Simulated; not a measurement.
**Single-point calculation of MoSe$_{2}$ (part 1 of 2)**

- system: MoSe$_{2}$ (slab, 6 atoms in the cell)
- method: independent-particle optics of PBE with spin-orbit coupling bands, plane waves, PAW

The geometry comes from this level: r2scan-rvv10.

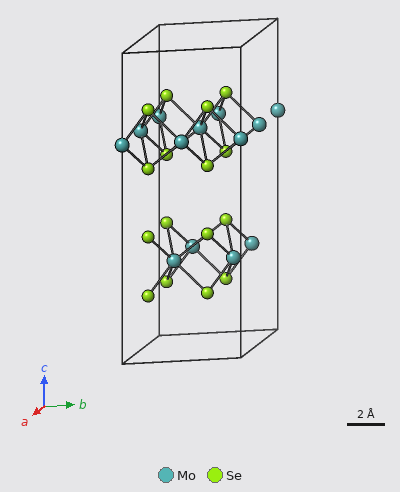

*The structure (ball-and-stick view of the 2 × 2 repeat of the cell, with the vacuum cut short, seen slightly off an axis).*

Near neighbours in the crystal (not all of them lie inside the picture): Mo has 6 Se at 2.53 Å; Se has 3 Mo at 2.53 Å.

### The input
```yaml
crystal:
  lattice:
    - [3.3025819745, 0.0, 0.0]
    - [-1.6512909872, 2.860119888, 0.0]
    - [0.0, 0.0, 44.2954452752]
  atoms:
    - { symbol: Mo, position: [0.3333333333, 0.6666666667, 0.235364989] }
    - { symbol: Se, position: [0.6666666667, 0.3333333333, 0.2728072842] }
    - { symbol: Se, position: [0.6666666667, 0.3333333333, 0.1979467665] }
    - { symbol: Mo, position: [0.0, 0.0, 0.3967541787] }
    - { symbol: Se, position: [0.6666666667, 0.3333333333, 0.4341724012] }
    - { symbol: Se, position: [0.6666666667, 0.3333333333, 0.3593118835] }
  periodic: [true, true, false]
kpoints:
  mp_grid: { grid: [6, 6, 1] }
hamiltonian:
  xc: pbe
scf:
  occupations: { method: fixed }
  n_extra_bands: 40
magnetization:
  noncollinear: true
  spin_orbit: true
output:
  optics: { e_range: [0, 13], de: 0.05, sigma: 0.1, bands: scf }
```

Run as:
```bash
dft run input.yaml --threads 4 --pin off --max-ram 5529MiB --backend cpu --events-out ev --progress --plain --runs-dir out
```

### The program's output
```
scf.n_extra_bands = 40 over 92 filled bands (N_el = 92.0): the run solves 132 bands
Engine: dft, x86_64-unknown-linux-gnu
Pseudopotentials: kind: paw_fr
Pseudopotential: Mo, paw_fr, valence charge 14, recommended cutoff 420 eV (normal), Mo.paw#standard-fr
Pseudopotential: Se, paw_fr, valence charge 16, recommended cutoff 420 eV (normal), Se.paw#standard-fr
Functional definition: PBE
  parameter kappa = 0.804
  parameter beta = 0.06672455060314922
  exchange = pbe_x(kappa = kappa, mu = beta*pi^2/3)
  correlation = pbe_c(beta = beta)
non-collinear run that drives no moment, with spin-orbit: no starting moment large enough to seed its density (crystal.atoms[].spin), no starting occupations that ask for one, no magnetisation constraint and no magnetic field, so the semilocal B_xc is pinned to zero
Crystal: 6 atoms, lattice volume = 418.405 Å³
Basis set: ecut = 420 eV, 8321 PW (Γ)
Bands: 132, of which v1, the nominal top of the filled ones, is band 92 counted from 1 (91 counted from 0)
Symmetry: 12 space group operations + 12 with time reversal
Magnetic group: BNS 164.86 (UNI 1316), of the structure as read, at distance tolerance 7.5e-5 Å
k-points: 7 of 36
Projection manifold: j_resolved (fully-relativistic pseudo-atomic orbitals)
Non-local potential: Mo, projectors of the file, l = 0: 3, l = 1: 4, l = 2: 4, l = 3: 2
Non-local potential: Se, projectors of the file, l = 0: 2, l = 1: 4, l = 2: 6, l = 3: 2
PAW form: soft (Blöchl's): semilocal exchange-correlation on the pseudo side does not see the compensation charge
PAW one-centre angular grid: Mo, 590 points (default); XC on 64 Gauss nodes
PAW one-centre angular grid: Se, 590 points (default); XC on 96 Gauss nodes
Initial density: superposition of atomic densities (neutral atoms: chi_scale 0, normalization atom)
Initial wavefunctions: pseudopotential atomic-orbital guess
Functional: x = pbe(κ = 0.804, μ = 0.2195149727645171), c = pbe(β = 0.06672455060314922)
SCF iter   1: F=—  HF=-31797.414339 eV  |F-HF|=—  |Δ(HF+E_count)|=         —  Δρ=3.79e-2  dr2=8.82e0  dr2_m=0.00e0 (ungated)  ethr=3.10e-3  |M|=0.00e0 ∫|m|=0.00e0 μB  |m|>n=0.0e0 m-floor=0.0e0 τ_xc=0.0e0  β_m=0.30  ⟨swp⟩=6.6  Hψ=1916  notcnv=0  defer=248
preconditioner: auto → Resta (q_TF=auto, 2.120 Å⁻¹)  ε∞=1.7  [insulator: Δε(μ)=1.394 eV  Ē_g=12.633 eV  n_scr=28 (ndim 8)  ℏωp=10.9 eV  f_vac=0.681  ε∞_Penn≈1.7  vacuum switching on, ρ_ref=1.2e-2 e/Å³]
spin=Noncollinear: Resta preconditioning applied to the charge; magnetization (m_x, m_y, m_z) channels mix plain (no charge-response kernel on spin).
SCF iter   2: F=—  HF=-31795.869199 eV  |F-HF|=—  |Δ(HF+E_count)|=    1.55e0  Δρ=1.42e-2  dr2=2.52e0  dr2_m=0.00e0 (ungated)  ethr=3.10e-3  |M|=0.00e0 ∫|m|=0.00e0 μB  |m|>n=0.0e0 m-floor=0.0e0 τ_xc=0.0e0  β_m=0.29  ⟨swp⟩=4.0  Hψ=861  notcnv=0  defer=244
SCF iter   3: F=—  HF=-31795.517471 eV  |F-HF|=—  |Δ(HF+E_count)|=   3.52e-1  Δρ=1.17e-2  dr2=5.51e-1  dr2_m=0.00e0 (ungated)  ethr=2.74e-3  |M|=0.00e0 ∫|m|=0.00e0 μB  |m|>n=0.0e0 m-floor=0.0e0 τ_xc=0.0e0  β_m=0.40  ⟨swp⟩=3.0  Hψ=502  notcnv=0  defer=248
SCF iter   4: F=—  HF=-31795.422095 eV  |F-HF|=—  |Δ(HF+E_count)|=   9.54e-2  Δρ=4.71e-3  dr2=6.24e-2  dr2_m=0.00e0 (ungated)  ethr=5.99e-4  |M|=0.00e0 ∫|m|=0.00e0 μB  |m|>n=0.0e0 m-floor=0.0e0 τ_xc=0.0e0  β_m=0.62  ⟨swp⟩=3.1  Hψ=802  notcnv=0  defer=248
SCF iter   5: F=—  HF=-31795.423476 eV  |F-HF|=—  |Δ(HF+E_count)|=   1.38e-3  Δρ=1.86e-3  dr2=7.40e-2  dr2_m=0.00e0 (ungated)  ethr=6.78e-5  |M|=0.00e0 ∫|m|=0.00e0 μB  |m|>n=0.0e0 m-floor=0.0e0 τ_xc=0.0e0  β_m=0.45  ⟨swp⟩=4.1  Hψ=682  notcnv=0  defer=252
SCF iter   6: F=—  HF=-31795.417035 eV  |F-HF|=—  |Δ(HF+E_count)|=   6.44e-3  Δρ=8.56e-4  dr2=1.02e-2  dr2_m=0.00e0 (ungated)  ethr=6.78e-5  |M|=0.00e0 ∫|m|=0.00e0 μB  |m|>n=0.0e0 m-floor=0.0e0 τ_xc=0.0e0  β_m=0.39  ⟨swp⟩=3.6  Hψ=565  notcnv=0  defer=252
SCF iter   7: F=—  HF=-31795.414785 eV  |F-HF|=—  |Δ(HF+E_count)|=   2.25e-3  Δρ=2.05e-4  dr2=1.54e-4  dr2_m=0.00e0 (ungated)  ethr=1.11e-5  |M|=0.00e0 ∫|m|=0.00e0 μB  |m|>n=0.0e0 m-floor=0.0e0 τ_xc=0.0e0  β_m=0.65  ⟨swp⟩=4.0  Hψ=617  notcnv=0  defer=252
SCF iter   8: F=—  HF=-31795.414787 eV  |F-HF|=—  |Δ(HF+E_count)|=   1.43e-6  Δρ=9.64e-5  dr2=3.44e-4  dr2_m=0.00e0 (ungated)  ethr=1.67e-7  |M|=0.00e0 ∫|m|=0.00e0 μB  |m|>n=0.0e0 m-floor=0.0e0 τ_xc=0.0e0  β_m=0.65  ⟨swp⟩=4.7  Hψ=902  notcnv=0  defer=252
SCF iter   9: F=—  HF=-31795.414764 eV  |F-HF|=—  |Δ(HF+E_count)|=   2.24e-5  Δρ=4.16e-5  dr2=5.75e-5  dr2_m=0.00e0 (ungated)  ethr=1.67e-7  |M|=0.00e0 ∫|m|=0.00e0 μB  |m|>n=0.0e0 m-floor=0.0e0 τ_xc=0.0e0  β_m=0.81  ⟨swp⟩=2.7  Hψ=454  notcnv=0  defer=252
SCF iter  10: F=—  HF=-31795.414756 eV  |F-HF|=—  |Δ(HF+E_count)|=   8.62e-6  Δρ=6.31e-6  dr2=1.74e-6  dr2_m=0.00e0 (ungated)  ethr=6.25e-8  |M|=0.00e0 ∫|m|=0.00e0 μB  |m|>n=0.0e0 m-floor=0.0e0 τ_xc=0.0e0  β_m=0.84  ⟨swp⟩=3.0  Hψ=510  notcnv=0  defer=252
SCF iter  11: F=—  HF=-31795.414536 eV  |F-HF|=—  |Δ(HF+E_count)|=   2.20e-4  Δρ=2.02e-6  dr2=7.87e-8  dr2_m=0.00e0 (ungated)  ethr=1.89e-9  |M|=0.00e0 ∫|m|=0.00e0 μB  |m|>n=0.0e0 m-floor=0.0e0 τ_xc=0.0e0  β_m=0.92  ⟨swp⟩=3.1  Hψ=708  notcnv=0  defer=252
SCF iter  12: F=—  HF=-31795.414536 eV  |F-HF|=—  |Δ(HF+E_count)|=   2.25e-9  Δρ=2.37e-6  dr2=7.61e-8  dr2_m=0.00e0 (ungated)  ethr=8.55e-11  |M|=0.00e0 ∫|m|=0.00e0 μB  |m|>n=0.0e0 m-floor=0.0e0 τ_xc=0.0e0  β_m=0.63  ⟨swp⟩=3.7  Hψ=675  notcnv=0  defer=252
SCF iter  13: F=—  HF=-31795.414536 eV  |F-HF|=—  |Δ(HF+E_count)|=   6.86e-9  Δρ=1.04e-6  dr2=2.07e-8  dr2_m=0.00e0 (ungated)  ethr=8.28e-11  |M|=0.00e0 ∫|m|=0.00e0 μB  |m|>n=0.0e0 m-floor=0.0e0 τ_xc=0.0e0  β_m=0.48  ⟨swp⟩=2.7  Hψ=499  notcnv=0  defer=252
SCF iter  14: F=—  HF=-31795.414536 eV  |F-HF|=—  |Δ(HF+E_count)|=   2.50e-9  Δρ=2.35e-7  dr2=4.32e-10  dr2_m=0.00e0 (ungated)  ethr=2.25e-11  |M|=0.00e0 ∫|m|=0.00e0 μB  |m|>n=0.0e0 m-floor=0.0e0 τ_xc=0.0e0  β_m=0.52  ⟨swp⟩=2.9  Hψ=528  notcnv=0  defer=252
SCF iter  15: F=—  HF=-31795.414536 eV  |F-HF|=—  |Δ(HF+E_count)|=  1.56e-10  Δρ=9.15e-8  dr2=1.23e-10  dr2_m=0.00e0 (ungated)  ethr=1.00e-12  |M|=0.00e0 ∫|m|=0.00e0 μB  |m|>n=0.0e0 m-floor=0.0e0 τ_xc=0.0e0  β_m=0.65  ⟨swp⟩=3.1  Hψ=550  notcnv=0  defer=252
SCF iter  16: F=-31795.414536 eV  HF=-31795.414536 eV  |F-HF|=1.16e-10  |Δ(HF+E_count)|=  8.37e-11  Δρ=1.50e-8  dr2=2.35e-12  dr2_m=0.00e0 (ungated)  ethr=1.00e-12  |M|=0.00e0 ∫|m|=0.00e0 μB  |m|>n=0.0e0 m-floor=0.0e0 τ_xc=0.0e0  ⟨swp⟩=30.9  Hψ=4967  notcnv=0
SCF 1 converged in 16 iterations: F = -31795.414536 eV  dr2 = 2.35e-12
  greatest PAW one-centre occupation: 0.999 electrons in one spin orbital (limit 2), on the Se atom at site 5 (counted from 0), in its partial waves of l = 2
```

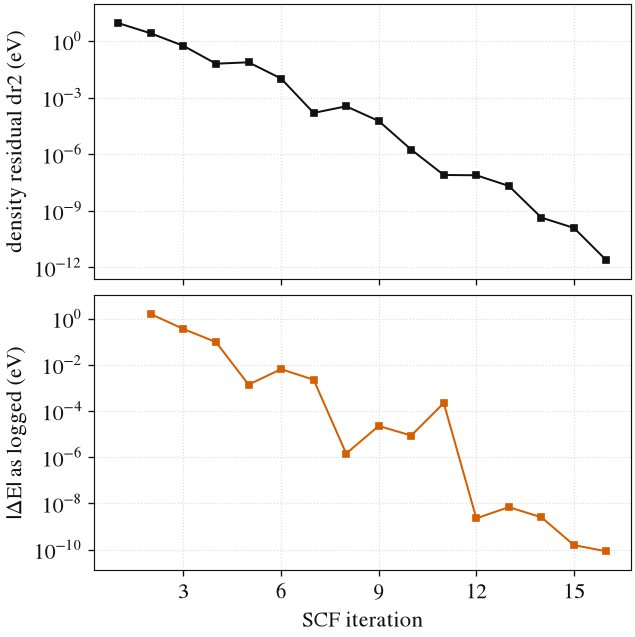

*Convergence of the self-consistent field: density residual dr2 and size of the energy change against the SCF iteration.*

The residual comes down, with one marked jump up, by a factor of about 2, at step 8.

```
Optics k sum: 0 of 7 k-points
Optics k sum: 1 of 7 k-points
Optics k sum: 2 of 7 k-points
Optics k sum: 3 of 7 k-points
Optics k sum: 4 of 7 k-points
Optics k sum: 5 of 7 k-points
Optics k sum: 6 of 7 k-points
Optics k sum: 7 of 7 k-points
Optics k sum: 0 of 7 k-points
Optics k sum: 1 of 7 k-points
Optics k sum: 2 of 7 k-points
Optics k sum: 3 of 7 k-points
Optics k sum: 4 of 7 k-points
Optics k sum: 5 of 7 k-points
Optics k sum: 6 of 7 k-points
Optics k sum: 7 of 7 k-points
SCF converged after 16 iterations
Magnetization: |M| = 0.0000 μB,  M = (+0.0000, +0.0000, +0.0000) μB
Absolute magnetization: 0.0000 μB (∫|m|)
  site 0: m = (+0.0000, +0.0000, +0.0000) μB, |m| = 0.0000 μB  (R = 1.04 Å)
  site 1: m = (+0.0000, +0.0000, +0.0000) μB, |m| = 0.0000 μB  (R = 1.04 Å)
  site 2: m = (+0.0000, +0.0000, +0.0000) μB, |m| = 0.0000 μB  (R = 1.04 Å)
  site 3: m = (+0.0000, +0.0000, +0.0000) μB, |m| = 0.0000 μB  (R = 1.04 Å)
  site 4: m = (+0.0000, +0.0000, +0.0000) μB, |m| = 0.0000 μB  (R = 1.04 Å)
  site 5: m = (+0.0000, +0.0000, +0.0000) μB, |m| = 0.0000 μB  (R = 1.04 Å)
Free energy (F): -31795.414536 eV
Harris-Foulkes:  -31795.414536 eV  (|F-HF|=1.16e-10)
Internal energy: -31795.414536 eV  (E = F + TS)
E sigma→0 (E₀):  -31795.414536 eV
Fermi energy:    -5.227226 eV
--- Per-component energies (eV) ---
  E_band       = -3223.986781
  E_kinetic    = 1359.222299
  E_local      = -550698.089651  (includes V_loc(G=0)·N_el)
  E_nonlocal   = -2095.698079
  E_hartree    = 274238.637066
  E_xc         = -785.596811
  E_vxc        = -853.163784  (∫ρ·V_xc dr)
  E_paw        = -14051.812804  (= ΣΔE_a)
  E_vpaw       = 586.470274  (= ΣTr[D̂ρ^β])
  E_aug_tail   = -0.002271  (compensation charges beyond the density's cutoff)
  E_ewald      = 260237.925716
  E_smearing   = -0.000000  (= −TS)
  E_closure    = 0.000000  (closes the sum)
  Σ components = -31795.414536   (vs F -31795.414536, Δ=0.00e0)
--- Band table (eV; the first three rows and the last of 7) ---
```

The run behind this (6 atoms in its input) needed 4.9 min on 4 threads of Intel Xeon Platinum 8259CL (Skylake/Cascade Lake), with a peak memory of 2.9 GiB. The host was shared with other jobs. The program was a development build.
